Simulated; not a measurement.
# Band structure of 1T-ZrS₂ 3 layers

1T-ZrS₂ 3 layers, with a = 3.639 Å in the plane. The plot shows bands computed with PBE (a plane-wave cutoff of 420 eV and 18 × 18 × 1 k-points). Zero is the top of the valence band.

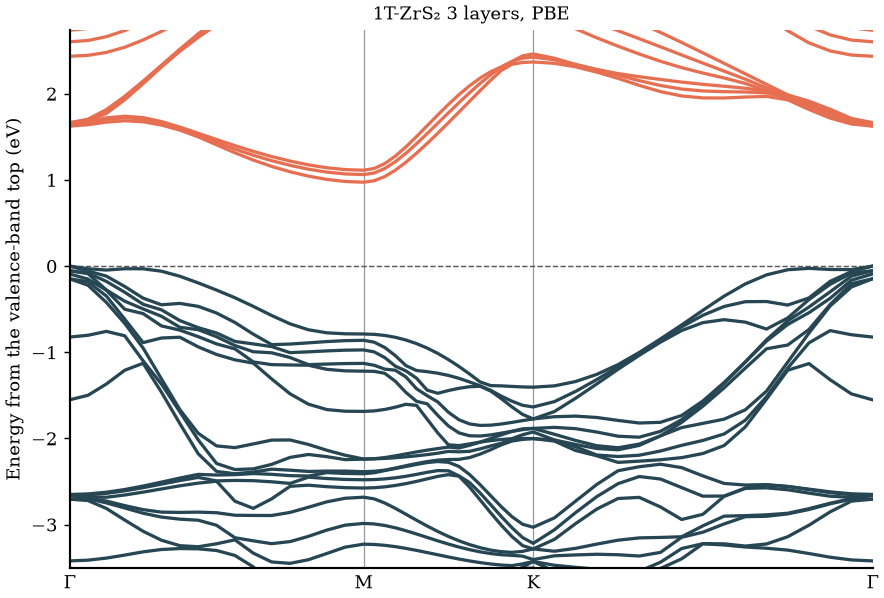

## Exercises

1. Where on the path is the highest filled state?
2. Where does the lowest empty state lie?
3. Is the gap on this path direct, and how large is it?

## Answers

1. At Γ.
2. At M.
3. Indirect, 0.97 eV; the smallest vertical gap is 1.62 eV.

Gaps from PBE tend to fall short of measured ones, often by a third or more.

The run (SCF, bands and DOS, PBE-D3(BJ), ZrS2, 9 atoms, k-mesh 18×18×1, cutoff 420 eV) took 24 s on 4 threads of Intel Xeon Platinum 8488C (Sapphire Rapids), shared host.
